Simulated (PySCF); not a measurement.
Run report: C4H4F2, excited-state calculation

- system: C4H4F2, SMILES FC1=C(F)CC1
- method: TDDFT PBE0/def2-SVPD, vertical, gas phase, core orbitals frozen in the response (PySCF 2.14.0)

The geometry comes from this level: PBE0-D3(BJ)/def2-SVP.

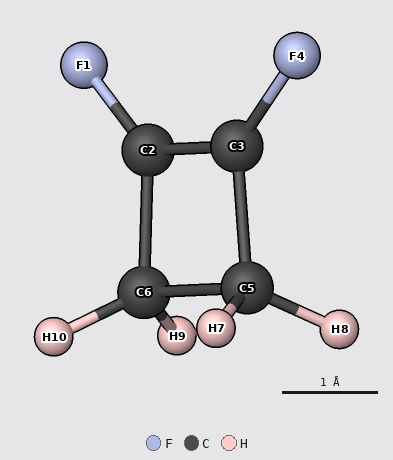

The structure (ball-and-stick view, seen at a tilt; atoms are numbered from 1 in the order of the input). Bond lengths as drawn: C–C 1.34 to 1.56 Å, C–F 1.32 Å and C–H 1.10 Å.

The input
```
{"job": {"kind": "uv", "xc": "PBE0", "basis": "def2-SVPD", "ip": true}, "charge": 0, "multiplicity": 1}
F      0.263169     2.390556    -0.284902
C      0.207180     1.081517    -0.159394
C      1.056263     0.069664    -0.361512
F      2.302541    -0.037904    -0.770713
C      0.078973    -0.985577     0.058873
C     -0.918080     0.197916     0.286028
H      0.339018    -1.537051     0.976237
H     -0.228147    -1.698628    -0.722801
H     -1.798375     0.178076    -0.376235
H     -1.246845     0.323135     1.329948
```

The first line tells a small driver script what to run in PySCF; the rest is the geometry in Å.

Machine: 1 CPU thread, shared host.

Command:
```bash
OMP_NUM_THREADS=1 python <driver script> task.json out
```

Output
```
coarse grid: 9000 points
cycle   1  E = -353.7481524911  dE =  9.532e-01  |g| = 4.785e-01  |ddm| = 4.151e+00
cycle   2  E = -353.7258886946  dE =  2.226e-02  |g| = 6.177e-01  |ddm| = 9.568e-01
cycle   3  E = -353.7876658526  dE = -6.178e-02  |g| = 7.872e-02  |ddm| = 5.127e-01
cycle   4  E = -353.7886395837  dE = -9.737e-04  |g| = 2.878e-02  |ddm| = 1.049e-01
cycle   5  E = -353.7888335154  dE = -1.939e-04  |g| = 4.444e-03  |ddm| = 4.066e-02
cycle   6  E = -353.7888378488  dE = -4.333e-06  |g| = 1.376e-03  |ddm| = 7.902e-03
final grid: 89528 points
cycle   7  E = -353.8368853889  dE = -2.183e-05  |g| = 6.105e-03  |ddm| = 9.164e-02
cycle   8  E = -353.8368775002  dE =  7.889e-06  |g| = 8.896e-03  |ddm| = 1.643e-02
cycle   9  E = -353.8368937522  dE = -1.625e-05  |g| = 8.054e-04  |ddm| = 8.796e-03
cycle  10  E = -353.8368938668  dE = -1.146e-07  |g| = 1.387e-04  |ddm| = 9.163e-04
cycle  11  E = -353.8368938704  dE = -3.650e-09  |g| = 3.333e-05  |ddm| = 2.824e-04
cycle  12  E = -353.8368938707  dE = -2.425e-10  |g| = 1.218e-05  |ddm| = 7.653e-05
```

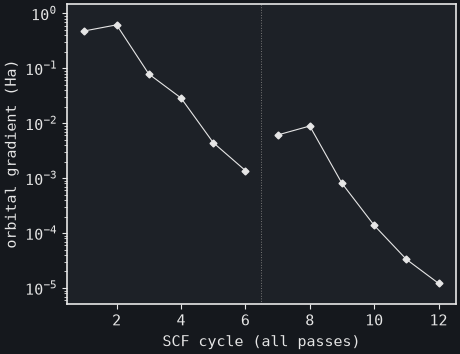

Convergence of the self-consistent field: orbital gradient against the SCF cycle. The dotted line marks the change from a coarse to the final integration grid. The first 6 cycles use a coarse grid, the final grid takes over at cycle 7, and the field converges after 12 cycles in all.

```
converged SCF energy = -353.8368938707

Static polarisability (au): isotropic 46.632, principal 36.898 48.770 54.227

Singlet excitations
state   eV       nm        f      main configurations
  1   6.4299    192.8   0.00403   H->L 0.92
  2   6.9886    177.4   0.02918   H->L+2 0.92
  3   7.1800    172.7   0.00000   H->L+3 0.99
  4   7.5922    163.3   0.23006   H->L+1 0.94
  5   8.1533    152.1   0.05559   H->L+4 0.99
  6   8.6972    142.6   0.00005   H->L+6 0.94
  7   8.7384    141.9   0.00001   H->L+5 0.99
  8   9.0011    137.7   0.00001   H-1->L+1 0.94
  9   9.2038    134.7   0.00624   H->L+7 0.92
 10   9.5287    130.1   0.00692   H-1->L 0.90

Triplet excitations (Tamm-Dancoff, eV): 4.5843 6.1499 6.8155 7.1060
Vertical ionisation energy (delta-SCF) = 9.4000 eV
```

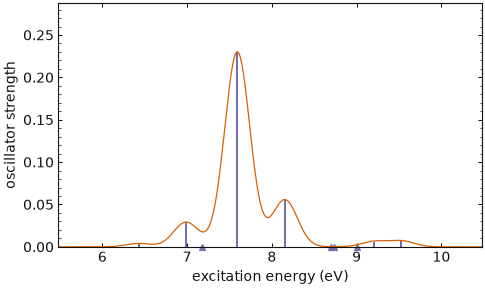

Computed excitations as sticks (degenerate states added up, dark ones marked on the axis), with a Gaussian envelope of 0.35 eV full width at half maximum, scaled to the tallest. Of the 10 states the lowest lies at 6.43 eV (f = 0.004); the strongest line is at 7.59 eV, or 163 nm (f = 0.230).

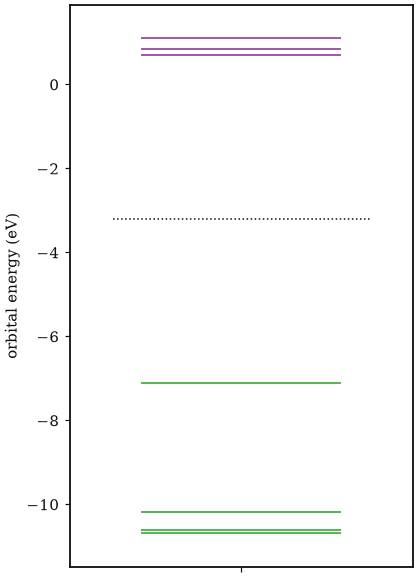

Orbital energies near the frontier; the dotted line parts filled from empty levels, and levels within 0.02 eV of each other stand side by side. Highest filled −7.10 eV, lowest empty 0.69 eV, 7.79 eV apart.

Key numbers

| quantity | value |
| --- | --- |
| outcome | converged |
| total energy | −353.836894 hartree |
| HOMO | −7.10 eV |
| LUMO | 0.69 eV |
| dipole moment | 2.28 D |
| mean polarisability | 46.63 a.u. |
| vertical ionisation energy | 9.40 eV |
| lowest singlet excitation | 6.43 eV |
| wall time | 24 s |
| peak memory | 0.73 GiB |

Hardware used: one thread of Arm Neoverse V1. The machine was shared with other jobs.
